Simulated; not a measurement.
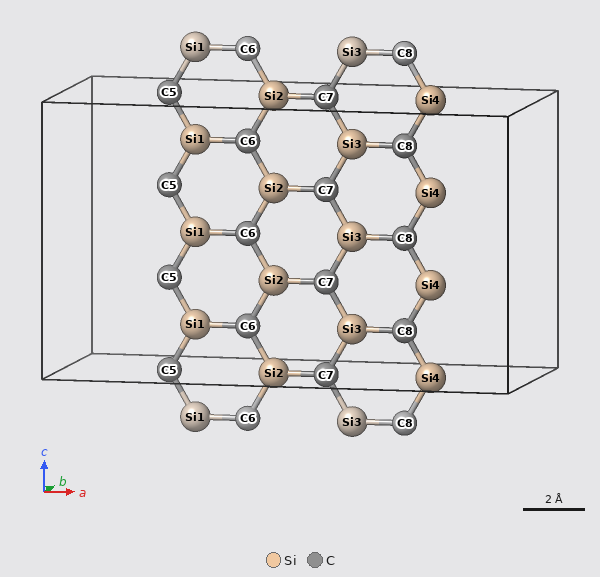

**Figure 1.** The input geometry (ball-and-stick view of the 3 repeat of the cell, with the vacuum cut short, seen slightly off an axis; neighbours outside the cell are drawn fainter; atoms are numbered from 1 in the order of the input). An atom can appear more than once, as a periodic image.

**Geometry relaxation, with input and output: SiC (part 1 of 3)**

The run: geometry relaxation of SiC (8 atoms in the cell). Method and program: DFT PBE, scalar-relativistic, plane waves, PAW, spin-polarised.

It belongs to a series of runs on one base structure; here: zigzag ribbon, 4 formula units a period, edge spins opposed. Figures and captions count atoms from 1; the log counts them from 0 in places.

The program's output:
```
Engine: dft, x86_64-unknown-linux-gnu
Pseudopotentials: kind: paw
Pseudopotential: Si, paw, valence charge 4, recommended cutoff 420 eV (normal), Si.paw
Pseudopotential: C, paw, valence charge 4, recommended cutoff 420 eV (normal), C.paw
Functional definition: PBE
  parameter kappa = 0.804
  parameter beta = 0.06672455060314922
  exchange = pbe_x(kappa = kappa, mu = beta*pi^2/3)
  correlation = pbe_c(beta = beta)
Crystal: 8 atoms, lattice volume = 515.491 Å³
Basis set: ecut = 420 eV, 10079 PW (Γ), exchange–correlation on 240×128×48 points (8 copies of the dense FFT grid, shifted against one another)
Bands: 26, of which v1, the nominal top of the filled ones, is band 16 counted from 1 (15 counted from 0)
Symmetry: 4 space group operations
Space group: Pmm2 (ITA 25), of the structure as read, at distance tolerance 8.0e-5 Å
Magnetic group: BNS 25.57 (UNI 155), of the structure as read, at distance tolerance 8.0e-5 Å
k-points: 9 of 17
Non-local potential: Si, projectors of the file, l = 0: 2, l = 1: 2, l = 2: 2
Non-local potential: C, projectors of the file, l = 0: 2, l = 1: 2, l = 2: 1
PAW form: soft (Blöchl's): semilocal exchange-correlation on the pseudo side does not see the compensation charge
PAW one-centre angular grid: Si, 110 points (default); XC on 64 Gauss nodes
PAW one-centre angular grid: C, 110 points (default); XC on 64 Gauss nodes
Initial density: superposition of atomic densities (neutral atoms: chi_scale 0, normalization atom)
Starting moments: Σ|m| = 4 μB on 4 of 8 sites
Starting magnetic order: compensated ferrimagnet; no operation exchanges its spin sublattices
Initial wavefunctions: pseudopotential atomic-orbital guess
Functional: x = pbe(κ = 0.804, μ = 0.2195149727645171), c = pbe(β = 0.06672455060314922)
SCF iter   1: F=—  HF=-3549.996740 eV  |F-HF|=—  |Δ(HF+E_count)|=         —  Δρ=4.17e-2 (↑3.73e-2 ↓4.17e-2)  dr2=6.82e1  dr2_m=9.63e-1  M=0.000 μB ∫|m|=0.373 μB  β_m=0.30  ethr=3.10e-3  ⟨swp⟩=7.9  Hψ=3021  notcnv=0  defer=10
preconditioner: auto → Resta (q_TF=auto, 1.717 Å⁻¹)  ε∞=1.7  [insulator: Δε(μ)=0.194 eV  Ē_g=10.685 eV  σ=0.050 eV  W_gap=0.99  n_scr=40 (ndim 8)  ℏωp=8.9 eV  f_vac=0.606  D(μ)=0.05/eV (n_scr^D=0)  ε∞_Penn≈1.7  vacuum switching on, ρ_ref=8.3e-3 e/Å³]
spin=Collinear: Resta preconditioning applied to the charge; magnetization (m = ρ↑ − ρ↓) channel mixes plain (no charge-response kernel on spin).
SCF iter   2: F=—  HF=-3560.544228 eV  |F-HF|=—  |Δ(HF+E_count)|=    1.05e1  Δρ=4.22e-2 (↑4.22e-2 ↓2.76e-2)  dr2=2.96e2  dr2_m=3.50e-1  M=-0.385 μB ∫|m|=0.850 μB  β_m=0.30  ethr=3.10e-3  ⟨swp⟩=9.3  Hψ=2141  notcnv=0  defer=51
preconditioner: auto → LDOS  [metal: Δε(μ)=0.038 eV  Ē_g=9.140 eV  σ=0.050 eV  W_gap=0.40  n_scr=40 (ndim 8)  ℏωp=8.7 eV  f_vac=0.618  D(μ)=4.89/eV (n_scr^D=20)]
spin=Collinear: LDOS preconditioning applied to the charge; magnetization (m = ρ↑ − ρ↓) channel mixes plain (no charge-response kernel on spin).
SCF iter   3: F=—  HF=-3542.617233 eV  |F-HF|=—  |Δ(HF+E_count)|=    1.79e1  Δρ=2.17e-2 (↑2.17e-2 ↓1.87e-2)  dr2=2.01e1  dr2_m=3.18e-1  M=1.180 μB ∫|m|=1.288 μB  β_m=0.30  ethr=3.10e-3  ⟨swp⟩=5.0  Hψ=1363  notcnv=0  defer=73
SCF iter   4: F=—  HF=-3541.601352 eV  |F-HF|=—  |Δ(HF+E_count)|=    1.02e0  Δρ=2.04e-2 (↑1.24e-2 ↓2.04e-2)  dr2=3.29e1  dr2_m=2.08e-1  M=0.000 μB ∫|m|=0.237 μB  β_m=0.30  ethr=3.10e-3  ⟨swp⟩=4.9  Hψ=1245  notcnv=0  defer=66
SCF iter   5: F=—  HF=-3539.328105 eV  |F-HF|=—  |Δ(HF+E_count)|=    2.27e0  Δρ=8.56e-3 (↑5.78e-3 ↓8.56e-3)  dr2=1.07e0  dr2_m=1.41e-1  M=0.694 μB ∫|m|=1.395 μB  β_m=0.30  ethr=3.10e-3  ⟨swp⟩=4.4  Hψ=1097  notcnv=0  defer=70
SCF iter   6: F=—  HF=-3539.450213 eV  |F-HF|=—  |Δ(HF+E_count)|=   1.22e-1  Δρ=6.56e-3 (↑6.56e-3 ↓3.72e-3)  dr2=2.03e0  dr2_m=4.59e-2  M=0.433 μB ∫|m|=1.424 μB  β_m=0.30  ethr=3.10e-3  ⟨swp⟩=1.2  Hψ=401  notcnv=0  defer=70
SCF iter   7: F=—  HF=-3540.146387 eV  |F-HF|=—  |Δ(HF+E_count)|=   6.96e-1  Δρ=9.10e-3 (↑8.55e-3 ↓9.10e-3)  dr2=9.63e0  dr2_m=1.01e-1  M=1.153 μB ∫|m|=1.218 μB  β_m=0.30  ethr=3.10e-3  ⟨swp⟩=3.7  Hψ=789  notcnv=0  defer=58
SCF iter   8: F=—  HF=-3539.608120 eV  |F-HF|=—  |Δ(HF+E_count)|=   5.38e-1  Δρ=6.52e-3 (↑2.65e-3 ↓6.52e-3)  dr2=2.53e0  dr2_m=5.00e-2  M=0.885 μB ∫|m|=1.490 μB  β_m=0.30  ethr=3.10e-3  ⟨swp⟩=2.9  Hψ=567  notcnv=0  defer=59
SCF iter   9: F=—  HF=-3539.584805 eV  |F-HF|=—  |Δ(HF+E_count)|=   2.33e-2  Δρ=4.90e-3 (↑3.37e-3 ↓4.90e-3)  dr2=1.23e-1  dr2_m=6.66e-2  M=0.710 μB ∫|m|=1.923 μB  β_m=0.30  ethr=3.10e-3  ⟨swp⟩=1.5  Hψ=564  notcnv=0  defer=57
SCF iter  10: F=—  HF=-3539.946459 eV  |F-HF|=—  |Δ(HF+E_count)|=   3.62e-1  Δρ=7.29e-3 (↑7.29e-3 ↓6.38e-3)  dr2=7.27e0  dr2_m=2.58e-2  M=1.143 μB ∫|m|=1.321 μB  β_m=0.30  ethr=3.86e-4  ⟨swp⟩=4.3  Hψ=860  notcnv=0  defer=64
SCF iter  11: F=—  HF=-3539.619723 eV  |F-HF|=—  |Δ(HF+E_count)|=   3.27e-1  Δρ=3.57e-3 (↑2.68e-3 ↓3.57e-3)  dr2=5.99e-2  dr2_m=4.27e-2  M=0.706 μB ∫|m|=1.959 μB  β_m=0.30  ethr=3.86e-4  ⟨swp⟩=3.9  Hψ=858  notcnv=0  defer=67
SCF iter  12: F=—  HF=-3539.654515 eV  |F-HF|=—  |Δ(HF+E_count)|=   3.48e-2  Δρ=2.92e-3 (↑1.93e-3 ↓2.92e-3)  dr2=5.28e-2  dr2_m=2.71e-2  M=0.706 μB ∫|m|=1.982 μB  β_m=0.30  ethr=1.87e-4  ⟨swp⟩=2.3  Hψ=617  notcnv=0  defer=66
SCF iter  13: F=—  HF=-3539.676483 eV  |F-HF|=—  |Δ(HF+E_count)|=   2.20e-2  Δρ=2.32e-3 (↑1.45e-3 ↓2.32e-3)  dr2=4.66e-2  dr2_m=1.64e-2  M=0.706 μB ∫|m|=2.001 μB  β_m=0.30  ethr=1.65e-4  ⟨swp⟩=1.6  Hψ=453  notcnv=0  defer=66
Mixer restart at iter 13: flushing history
spin-set hold released at iteration 13 (site moments contracting): the magnetisation degrees of freedom join the quasi-Newton model from the next iteration; the mixer history was flushed
SCF iter  14: F=—  HF=-3539.689293 eV  |F-HF|=—  |Δ(HF+E_count)|=   1.28e-2  Δρ=1.87e-3 (↑1.03e-3 ↓1.87e-3)  dr2=4.20e-2  dr2_m=9.74e-3  M=0.705 μB ∫|m|=2.017 μB  β_m=0.57  ethr=1.46e-4  ⟨swp⟩=2.3  Hψ=501  notcnv=0  defer=63
SCF iter  15: F=—  HF=-3539.716078 eV  |F-HF|=—  |Δ(HF+E_count)|=   2.68e-2  Δρ=1.25e-3 (↑1.05e-3 ↓1.25e-3)  dr2=7.93e-2  dr2_m=3.87e-3  M=0.473 μB ∫|m|=2.096 μB  β_m=0.50  ethr=1.31e-4  ⟨swp⟩=3.9  Hψ=906  notcnv=0  defer=64
SCF iter  16: F=—  HF=-3539.716340 eV  |F-HF|=—  |Δ(HF+E_count)|=   2.62e-4  Δρ=1.04e-3 (↑9.17e-4 ↓1.04e-3)  dr2=6.91e-2  dr2_m=2.64e-3  M=0.475 μB ∫|m|=2.096 μB  β_m=0.75  ethr=1.31e-4  ⟨swp⟩=1.4  Hψ=566  notcnv=0  defer=61
SCF iter  17: F=—  HF=-3539.715420 eV  |F-HF|=—  |Δ(HF+E_count)|=   9.20e-4  Δρ=7.37e-4 (↑6.67e-4 ↓7.37e-4)  dr2=4.60e-2  dr2_m=1.15e-3  M=0.486 μB ∫|m|=2.097 μB  β_m=0.73  ethr=1.31e-4  ⟨swp⟩=1.1  Hψ=409  notcnv=0  defer=61
SCF iter  18: F=—  HF=-3539.713748 eV  |F-HF|=—  |Δ(HF+E_count)|=   1.67e-3  Δρ=3.90e-4 (↑3.68e-4 ↓3.90e-4)  dr2=1.56e-2  dr2_m=2.94e-4  M=0.521 μB ∫|m|=2.093 μB  β_m=0.67  ethr=1.31e-4  ⟨swp⟩=1.3  Hψ=458  notcnv=0  defer=59
SCF iter  19: F=—  HF=-3539.713036 eV  |F-HF|=—  |Δ(HF+E_count)|=   7.13e-4  Δρ=8.12e-5 (↑6.68e-5 ↓8.12e-5)  dr2=2.25e-4  dr2_m=1.93e-5  M=0.583 μB ∫|m|=2.087 μB  β_m=0.77  ethr=4.87e-5  ⟨swp⟩=1.1  Hψ=410  notcnv=0  defer=59
SCF iter  20: F=—  HF=-3539.713052 eV  |F-HF|=—  |Δ(HF+E_count)|=   1.65e-5  Δρ=3.69e-5 (↑2.98e-5 ↓3.69e-5)  dr2=7.42e-5  dr2_m=3.48e-6  M=0.581 μB ∫|m|=2.089 μB  β_m=0.85  ethr=7.02e-7  ⟨swp⟩=1.9  Hψ=468  notcnv=0  defer=60
SCF iter  21: F=—  HF=-3539.712951 eV  |F-HF|=—  |Δ(HF+E_count)|=   1.01e-4  Δρ=9.98e-6 (↑8.86e-6 ↓9.98e-6)  dr2=5.70e-6  dr2_m=1.56e-7  M=0.579 μB ∫|m|=2.089 μB  β_m=0.75  ethr=2.32e-7  ⟨swp⟩=1.4  Hψ=468  notcnv=0  defer=60
SCF iter  22: F=—  HF=-3539.712951 eV  |F-HF|=—  |Δ(HF+E_count)|=   1.28e-7  Δρ=3.12e-6 (↑2.56e-6 ↓3.12e-6)  dr2=3.65e-7  dr2_m=1.78e-8  M=0.577 μB ∫|m|=2.090 μB  β_m=0.77  ethr=1.78e-8  ⟨swp⟩=2.7  Hψ=696  notcnv=0  defer=59
iter 23 did not close the SCF: its close was put off until two iterations running show no level that it waits for move by more than its bar (scf_convergence_deferred on its scf_iter line)
SCF iter  23: F=-3539.712951 eV  HF=-3539.712951 eV  |F-HF|=1.41e-10  |Δ(HF+E_count)|=   1.51e-8  Δρ=8.00e-7 (↑8.00e-7 ↓6.44e-7)  dr2=8.03e-9  dr2_m=1.64e-9  M=0.578 μB ∫|m|=2.090 μB  β_m=0.76  ethr=3.13e-10  ⟨swp⟩=22.6  Hψ=4839  notcnv=0
iter 24 did not close the SCF: its close was put off until two iterations running show no level that it waits for move by more than its bar (scf_convergence_deferred on its scf_iter line)
SCF iter  24: F=-3539.712951 eV  HF=-3539.712951 eV  |F-HF|=2.80e-10  |Δ(HF+E_count)|=   6.10e-9  Δρ=3.14e-7 (↑2.26e-7 ↓3.14e-7)  dr2=8.06e-10  dr2_m=2.15e-10  M=0.578 μB ∫|m|=2.090 μB  β_m=0.75  ethr=2.51e-11  ⟨swp⟩=8.1  Hψ=2918  notcnv=0
SCF iter  25: F=-3539.712951 eV  HF=-3539.712951 eV  |F-HF|=4.23e-10  |Δ(HF+E_count)|=  7.50e-10  Δρ=1.41e-7 (↑1.28e-7 ↓1.41e-7)  dr2=7.65e-10  dr2_m=5.43e-11  M=0.578 μB ∫|m|=2.090 μB  ethr=2.52e-12  ⟨swp⟩=6.8  Hψ=2658  notcnv=0
SCF 1 converged in 25 iterations: F = -3539.712951 eV  dr2 = 7.65e-10
  greatest PAW one-centre occupation: 0.709 electrons in one spin orbital (limit 2), on the C atom at site 4 (counted from 0), in its partial waves of l = 0
relax step   1: F+E_penalty+E_count = -3539.71295124 eV  Δ(F+E_penalty+E_count) = +0.000e0 eV  max|allowed force component| = 1.866e0 eV/Å  Δτ_max = 0.0000 Å  P = +0.193 GPa  Ω = 515.491 Å³  fix = [a, b, alpha, beta, gamma]  reactions: a +0.147, b +0.012 GPa  (25 SCF iters, dr2 threshold 1.00e-7 eV, accepted)
Crystal: 8 atoms, lattice volume = 518.898 Å³
Basis set: ecut = 420 eV, 10183 PW (Γ), exchange–correlation on 240×128×48 points (8 copies of the dense FFT grid, shifted against one another)
Initial density: handed on by an earlier stage of this run
Starting moments: Σ|m| = 4 μB on 4 of 8 sites; this step starts from the density that it was given
Initial wavefunctions: those handed on with the density
iter 1 solved again at ethr=1.53e-4 eV; its pass at ethr=3.10e-3 eV (dr2=4.89e-2 eV) is discarded
```

The PBE cell relaxation behind this (8 atoms in its input) took 25 s (wall time) on 4 threads of AMD EPYC 9R45 (Zen 5), with a peak memory of 0.96 GiB. Launch command: `dft run input.yaml --threads 4 --pin off --max-ram 11264MiB --backend cpu --events-out ev --progress --plain --runs-dir out`. The host was shared, so the time is rough. The program was a development build.
